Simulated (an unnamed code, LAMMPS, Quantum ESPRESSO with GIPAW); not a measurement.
# P6Ca3O18: predicting 31P, 17O and 43Ca parameters site by site

The model is a phosphate glass of 27 atoms, P6Ca3O18, relaxed by DFT.

```xyz
27
Lattice="7.1196 0.3143 -0.1047 0.3143 7.0216 0.2213 -0.1047 0.2213 7.2916" Properties=species:S:1:pos:R:3 pbc="T T T"
P     4.2165    3.2173    4.5591
P     4.6969    6.4036    1.0478
P     7.1164    2.9006    4.7835
P     0.3409    2.4271    0.6690
P     5.0075    6.0868    4.0078
P     0.7699    5.4240    4.3763
Ca    2.1820    1.0405    2.7883
Ca    3.9212    3.1294    0.7893
Ca    1.1502    5.7251    0.5948
O     0.3185    3.8929    4.0485
O     3.4679    3.0352    3.2704
O     0.8319    0.9900    0.7811
O     6.4551    6.4573    4.5129
O     4.0589    7.1623    4.3410
O     3.6427    2.8038    5.8612
O     1.3639    5.9452    3.0978
O     3.5644    5.4611    0.6384
O     1.4997    5.4942    5.6624
O     5.9731    6.3203    0.2649
O     1.4875    3.3780    1.0342
O     4.6768    4.7534    4.7799
O     6.1385    3.0481    1.2013
O     5.1536    5.6760    2.5225
O     7.0473    3.3460    6.2565
O     0.9151    1.4810    4.5676
O     5.6608    2.5078    4.3310
O     3.8681    0.7683    1.2099
```

Atoms are numbered through the whole cell, in this order.

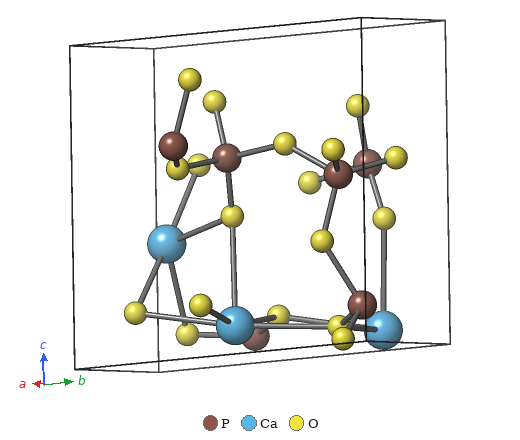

The relaxed model (phosphorus brown, calcium blue, oxygen yellow).

| atom | surroundings | further | mean bond (Å) | bridge angle (°) |
| --- | --- | --- | --- | --- |
| P1 | Q2 | next 2 P | 1.557 | 137 |
| P2 | Q1 | next 1 P | 1.566 | 134 |
| P3 | Q3 | next 3 P | 1.543 | 139 |
| P4 | Q1 | next 1 P | 1.557 | 147 |
| P5 | Q3 | next 3 P | 1.543 | 136 |
| P6 | Q2 | next 2 P | 1.559 | 134 |
| Ca7 | Ca[6] | - | 2.340 | - |
| Ca8 | Ca[6] | - | 2.382 | - |
| Ca9 | Ca[6] | - | 2.387 | - |
| O10 | bridging P-O-P | - | 1.608 | 136 |
| O11 | non-bridging P-O | near 2 Ca | 1.501 | - |
| O12 | non-bridging P-O | near 2 Ca | 1.523 | - |
| O13 | bridging P-O-P | - | 1.600 | 131 |
| O14 | non-bridging P-O | near 1 Ca | 1.472 | - |
| O15 | non-bridging P-O | near 1 Ca | 1.482 | - |
| O16 | non-bridging P-O | near 2 Ca | 1.503 | - |
| O17 | non-bridging P-O | near 2 Ca | 1.529 | - |
| O18 | non-bridging P-O | near 1 Ca | 1.480 | - |
| O19 | non-bridging P-O | near 1 Ca | 1.500 | - |
| O20 | non-bridging P-O | near 2 Ca | 1.534 | - |
| O21 | bridging P-O-P | - | 1.597 | 143 |
| O22 | non-bridging P-O | near 1 Ca | 1.499 | - |
| O23 | bridging P-O-P | - | 1.627 | 134 |
| O24 | bridging P-O-P | - | 1.607 | 147 |
| O25 | non-bridging P-O | near 1 Ca | 1.472 | - |
| O26 | bridging P-O-P | - | 1.600 | 132 |
| O27 | non-bridging P-O | near 2 Ca | 1.528 | - |

**Question.** What NMR parameters does DFT with PBEsol give for these sites (GIPAW shieldings, PAW field gradients)?

σ_iso holds no macroscopic shape term. C_Q is for 17O and 43Ca.

| atom | σ_iso (ppm) | span (ppm) | C_Q (MHz) | η_Q |
| --- | --- | --- | --- | --- |
| P1 | 312.8 | 305.0 | - | - |
| P2 | 289.5 | 216.8 | - | - |
| P3 | 330.4 | 195.3 | - | - |
| P4 | 293.0 | 203.1 | - | - |
| P5 | 324.4 | 203.1 | - | - |
| P6 | 309.5 | 299.7 | - | - |
| Ca7 | 1060 | 79 | -3.42 | 0.48 |
| Ca8 | 1097 | 37 | 2.05 | 0.83 |
| Ca9 | 1112 | 54 | 2.66 | 0.35 |
| O10 | 124.8 | 96.9 | -8.73 | 0.26 |
| O11 | 136.8 | 83.1 | -5.62 | 0.17 |
| O12 | 106.2 | 108.3 | -5.53 | 0.52 |
| O13 | 122.8 | 94.9 | -8.41 | 0.43 |
| O14 | 129.4 | 82.7 | -4.94 | 0.16 |
| O15 | 122.4 | 115.0 | -5.27 | 0.09 |
| O16 | 130.0 | 92.5 | -5.63 | 0.16 |
| O17 | 102.1 | 81.7 | -5.42 | 0.19 |
| O18 | 124.9 | 103.3 | -5.15 | 0.09 |
| O19 | 126.2 | 135.4 | -5.49 | 0.16 |
| O20 | 108.8 | 77.0 | -5.11 | 0.30 |
| O21 | 129.2 | 104.5 | -8.89 | 0.22 |
| O22 | 109.7 | 138.8 | -5.27 | 0.16 |
| O23 | 110.3 | 94.0 | -7.89 | 0.38 |
| O24 | 131.6 | 108.9 | -8.80 | 0.24 |
| O25 | 131.0 | 93.5 | -4.92 | 0.19 |
| O26 | 123.2 | 97.8 | -8.48 | 0.40 |
| O27 | 110.3 | 105.7 | -5.84 | 0.24 |

The mean 31P shift (read from the shieldings) falls with the number of bridging anions, by 16 to 20 ppm per bridge from Q1 to Q3, the order on which Qn assignments rest, though with so few atoms angles weigh in as well. Non-bridging oxygens have smaller couplings than bridging ones (mean P_Q 5.4 against 8.7 MHz), as their bonds to the modifiers are more ionic. A cell this small, quenched at 20 K/ps, samples local units but gives no reliable shares of them. Strain and the lack of motion tend to raise the couplings of tetrahedral and modifier sites above measured ones. In tests on four oxide crystals this set-up gave field gradients 4 to 9 % above those of a second PAW code at oxygen, and 6 % below at Al in corundum. Semilocal functionals place the empty d states of Ca too low, which deshields neighbouring O and F too much. The k mesh (2×2×2, shifted) is coarse and was not converged for this cell.

Simulated data, not a measurement (program: the unnamed code and Quantum ESPRESSO with GIPAW).

Measured cost of this study's runs, whether or not they are used above (PBEsol, CaP2O6, 27 atoms, k-mesh 2×2×2), on shared hosts:

| program | run | cutoff | hardware | wall time |
| --- | --- | --- | --- | --- |
| unnamed code | SCF and fields at the nuclei | 420 eV | 4 threads of Arm Neoverse V1 | 11 s |

Each time is that of one step. Some steps read the files of earlier runs, which need not all be listed here.

[Logs are printed without paths, hosts, clocks, repeated set-up lines and the standing remarks that a program may print on its own settings, such as how far it seeks lower states.]

[Hosts, paths, dates, database ids (printed as entryN), source tags and the programs' standing remarks are cut or masked in the printed files.]

[Where a shifted k mesh is named, it is that of the shielding runs; field gradients and relaxations by the unnamed code can have run on the unshifted mesh.]

[This study's Quantum ESPRESSO runs used a patched development version (8.0dev).]
